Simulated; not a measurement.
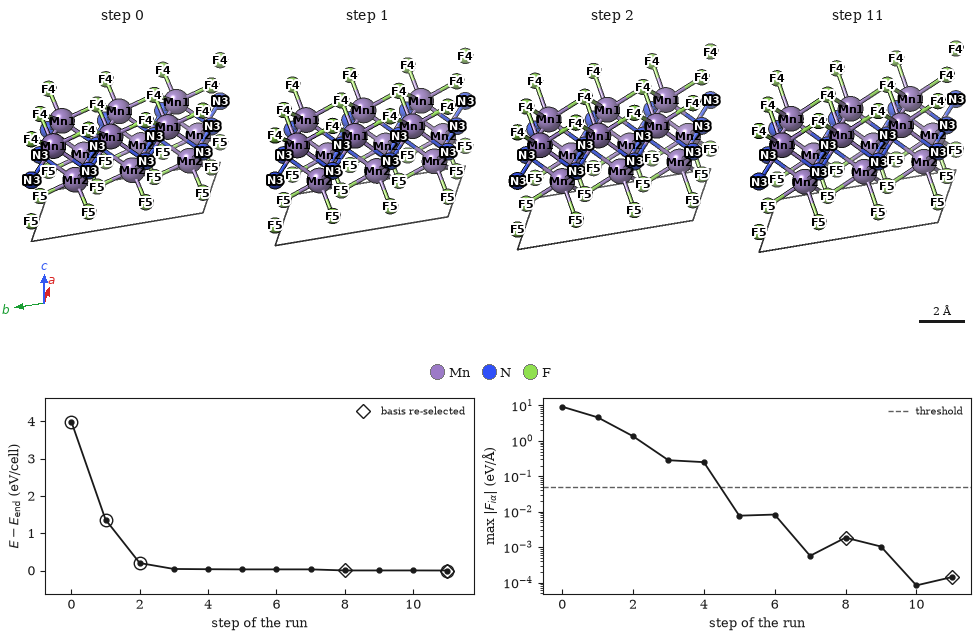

Frames of a relaxation of a slab of composition Mn₂NF₂ (coarse preliminary run), marked on the history of the run. Style: ball-and-stick. Shown: the 2 × 3 repeat of the cell, outlined in the plane, without the vacuum, from a free direction.

Method: DFT PBE+D3(BJ), scalar-relativistic, plane waves, PAW. (plane-wave cutoff 420 eV; k-point mesh 12 × 12 × 1; occupations gaussian; smearing width 0.1 eV; collinear spin; cell and atoms relaxed; force threshold 0.05 eV/Å; at most 80 steps)

What happens along the run?

Answer. The largest moves relative to the cell and the layer's centre, 0.47 Å, are those of F4 and F5. F4 goes along the normal (+c). Largest moves by element: F 0.47 Å, Mn 0.08 Å. N stays in place. In the plane the drawn cell goes a 5.569 → 5.808 Å (+4.3 %), b 8.354 → 8.712 Å (+4.3 %). Near-neighbour distances that change, for instance: Mn1–F4 1.849 → 2.123 Å, Mn1–Mn2 2.762 → 2.937 Å, Mn1–N3 1.961 → 2.065 Å. Among the angles between lasting bonds that change: F4–Mn1–F4 97.7° → 86.3°, Mn1–F4–Mn1 97.7° → 86.3°, N3–Mn1–F4 64.5° → 73.6°. The energy falls by 3.994 eV per cell of the calculation in 9 accepted moves (11 points after the start). The largest force component goes from 9.2 to 0.00014 eV/Å. At 2 points the geometry stayed and the basis and grid were re-selected for the new cell (energy shift of 28.4 meV per cell of the calculation at most each time). From step 0 to 1: F atoms move most (0.20 Å), energy −2.629 eV per cell of the calculation. From step 1 to 2: F atoms move most (0.18 Å), energy −1.165 eV per cell of the calculation. From step 2 to 11: F atoms move most (0.10 Å), energy −0.200 eV per cell of the calculation.

| step | E − E(0), meV/atom | largest force component, eV/Å | note |
| --- | --- | --- | --- |
| 0 | 0.00 | 9.2448 |  |
| 1 | -525.71 | 4.6371 |  |
| 2 | -758.70 | 1.3581 |  |
| 3 | -790.53 | 0.2847 |  |
| 4 | -791.86 | 0.2510 |  |
| 5 | -792.80 | 0.0077 |  |
| 6 | -792.77 | 0.0083 |  |
| 7 | -792.76 | 0.0006 |  |
| 8 | -798.45 | 0.0019 | same geometry, new basis |
| 9 | -798.45 | 0.0010 |  |
| 10 | -798.40 | 0.0001 |  |
| 11 | -798.76 | 0.0001 | same geometry, new basis |

Cost: the PBE+D3(BJ) cell relaxation behind this (5 atoms in its input) needed 53 s of wall time on 4 threads of Intel Xeon 6975P-C (Granite Rapids), with a peak memory of 0.84 GiB. The command was `dft run input.yaml --threads 4 --pin off --max-ram 10240MiB --backend cpu --events-out ev --progress --plain --runs-dir out`. The host was shared, and the program was a development build.
